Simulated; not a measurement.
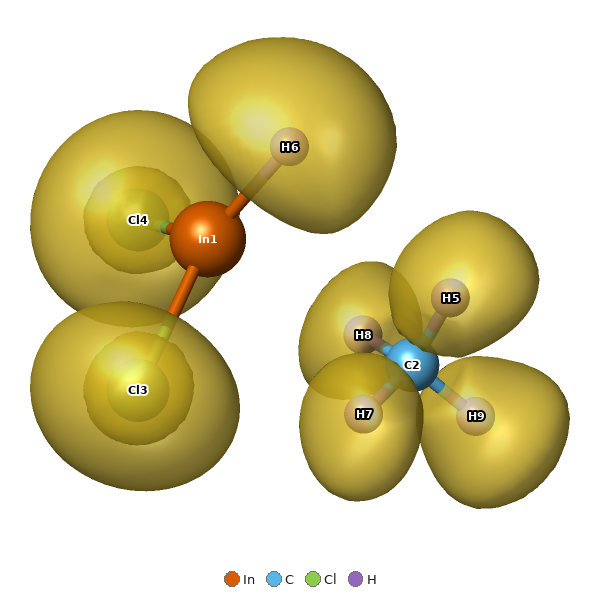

Cl₂HIn···CH₄. Isosurface of the ELF at 0.75 (yellow), seen at an oblique angle. Only the valence region is drawn (cores and ρ < 0.01 e/Å³ removed).

The product side of a reaction path; geometry: PBE0-D4/def2-TZVP; a saddle point, not a minimum; core potentials replace the inner electrons of In.

Method: RKS PBE0-D4/def2-TZVPP.

Input

```
crystal:
  periodic: [false, false, false]
  atoms:
    - {symbol: In, position_ang: [-1.672377, 0.420399, 0.010434]}
    - {symbol: C, position_ang: [1.319180, -0.500503, 0.075761]}
    - {symbol: Cl, position_ang: [-1.655379, 0.704031, -2.290401]}
    - {symbol: Cl, position_ang: [-1.207954, 2.400578, 1.122890]}
    - {symbol: H, position_ang: [0.833975, -1.344529, 0.567920]}
    - {symbol: H, position_ang: [-2.128945, -1.015746, 0.783981]}
    - {symbol: H, position_ang: [0.953579, -0.388652, -0.947669]}
    - {symbol: H, position_ang: [1.166947, 0.418362, 0.646828]}
    - {symbol: H, position_ang: [2.390874, -0.693841, 0.030357]}
basis:
  gaussian: {orbitals: def2-TZVPP}
hamiltonian: {xc: pbe0, dispersion: d4}
output: {orbitals: {seedname: orbitals}}
```

Run with:

```sh
dft run in.yaml --threads 8 --pin off --events-out ev --progress --plain --max-ram 19148MiB
```

**What do the ELF domains correspond to?**

At this value the surface marks out five regions around hydrogen nuclei and two regions wrapped around Cl (the valence shell of each). Profiles from the grid: C2···In1 (3.13 Å): the ELF dips to about 0.05 between them. In–Cl (2.32 Å): the ELF peaks at about 0.80 in the valence shell of Cl, 0.8 Å from its nucleus, and drops to about 0.15 between the two atoms.

The PBE0-D4/def2-TZVPP run behind this (9 atoms in its input) took 2 s of wall time on 8 threads of Arm Neoverse V1. The host was shared, so the time is rough. The program was a development build.
